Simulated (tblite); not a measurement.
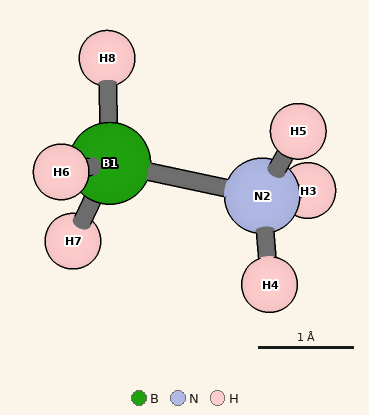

Fig. 1: The structure as given in the input (ball-and-stick view, seen at a tilt; atoms are numbered from 1 in the order of the input). Bond lengths as drawn: B–H 1.19 Å, B–N 1.66 Å and H–N 1.01 Å.

# BNH6: single-point calculation

System: BNH6 (B(NH3)H3).
Method: IPEA1-xTB, R-SCC, ddCPCM solvent (tblite 0.8.0).

The geometry comes from this level: GFN2-xTB.

**Input file (job.py)**
```python
# IPEA1-xTB single point
import json
import numpy as np
from tblite.interface import Calculator

symbols = ["B", "N", "H", "H", "H", "H", "H", "H"]
numbers = np.array([5, 7, 1, 1, 1, 1, 1, 1])
positions = np.array([  # bohr
    [-0.004157, 0.005612, -1.569777],
    [0.004025, -0.005745, 1.564618],
    [-1.806692, 0.065082, 2.179818],
    [0.974777, 1.525311, 2.178325],
    [0.849602, -1.614110, 2.165891],
    [2.160618, -0.060641, -2.178552],
    [-1.029920, 1.918374, -2.163472],
    [-1.148235, -1.833885, -2.176832],
])

calculator = Calculator("IPEA1-xTB", numbers, positions, charge=0, uhf=0)
calculator.add("ddX-solvation", 4, "cpcm")
wfn = calculator.singlepoint()

print(f"Total energy: {wfn.get('energy') * 27.211386:.8f} eV")
eps = np.atleast_2d(wfn.get("orbital-energies")) * 27.211386
occ = np.atleast_2d(wfn.get("orbital-occupations"))
filled = occ.sum(axis=0) if eps.shape[0] == 1 else occ[0]
homo = np.nonzero(filled > 0.5)[0].max()
print("  MO   occupation   energy/eV")
for i in range(max(0, homo - 4), min(eps.shape[1], homo + 5)):
    print(f"{i + 1:4d} {filled[i]:10.4f} {eps[0, i]:12.4f}")
mu = wfn.get("dipole") * 2.541746
print(f"Dipole moment: {np.linalg.norm(mu):.4f} D, components " + " ".join(f"{c:.4f}" for c in mu))
q = wfn.get("charges")
print("Charges:", " ".join(f"{s}{i + 1}={c:+.4f}" for i, (s, c) in enumerate(zip(symbols, q))))
out = {k: np.asarray(wfn.get(k)).tolist() for k in ("energy", "gradient", "charges", "dipole", "orbital-energies", "orbital-occupations")}
out.update(symbols=symbols, positions=(positions * 0.529177210903).tolist())
json.dump(out, open("results.json", "w"))
```

Run on 1 thread of Intel Xeon @ 2.50GHz (Skylake/Cascade Lake), 189 GiB of memory available, shared host.

Launch command:
```bash
python job.py
```

**Output**
```
------------------------------------------------------------
  cycle        total energy    energy error   density error
------------------------------------------------------------
      1     -8.824200256345  -8.9657693E+00   5.1086765E-01
      2     -8.870998057784  -4.6797801E-02   2.8415884E-01
      3     -8.870950894364   4.7163420E-05   7.5537619E-02
      4     -8.872777630664  -1.8267363E-03   6.3103844E-03
      5     -8.872808608052  -3.0977388E-05   2.1300607E-03
      6     -8.872809260001  -6.5194952E-07   6.1178090E-04
      7     -8.872810231168  -9.7116637E-07   1.2045035E-04
      8     -8.872810249572  -1.8404553E-08   1.8797486E-05
------------------------------------------------------------

 total:                                   0.137 sec
Total energy: -241.44146461 eV
  MO   occupation   energy/eV
   3     2.0000     -17.4165
   4     2.0000     -17.4149
   5     2.0000     -14.9098
   6     2.0000     -13.4058
   7     2.0000     -13.4055
   8     0.0000      -7.1837
   9     0.0000      -3.6949
  10     0.0000       0.2069
  11     0.0000       6.6023
Dipole moment: 6.9738 D, components 0.0194 -0.0259 6.9737
Charges: B1=-0.2361 N2=-0.1871 H3=+0.2371 H4=+0.2370 H5=+0.2371 H6=-0.0959 H7=-0.0961 H8=-0.0961
```

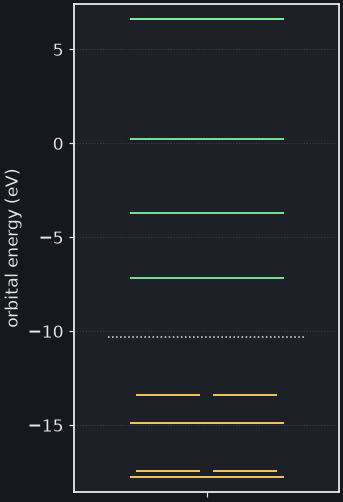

Fig. 2: Orbital energies near the frontier; the dotted line parts filled from empty levels, and levels within 0.02 eV of each other stand side by side. Highest filled −13.41 eV, lowest empty −7.18 eV, 6.23 eV apart.

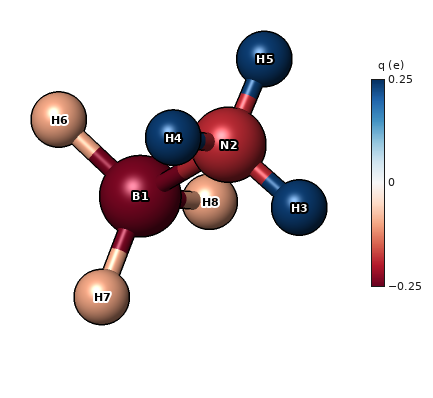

Fig. 3: Mulliken charges, as the colour of each atom (ball-and-stick view, seen at a tilt; atoms are numbered from 1 in the order of the input). By element: B −0.24, N −0.19 and H −0.10 to +0.24 e.

**Results in brief**

```json
{"quantity": "outcome", "value": "converged"}
{"quantity": "total energy", "value": "−8.872810 hartree"}
{"quantity": "basis functions", "value": "22"}
{"quantity": "largest force", "value": "2.375 eV/Å"}
{"quantity": "HOMO", "value": "−13.41 eV"}
{"quantity": "LUMO", "value": "−7.18 eV"}
{"quantity": "dipole moment", "value": "6.97 D"}
{"quantity": "peak memory", "value": "0.11 GiB"}
```

**Notes**

Settings chosen away from the usual ones: epsilon.

Timing: the tblite run behind this (8 atoms in its input) took 0.39 s of wall time on one thread of Intel Xeon at 2.5 GHz (Skylake/Cascade Lake). The machine was shared with other jobs.
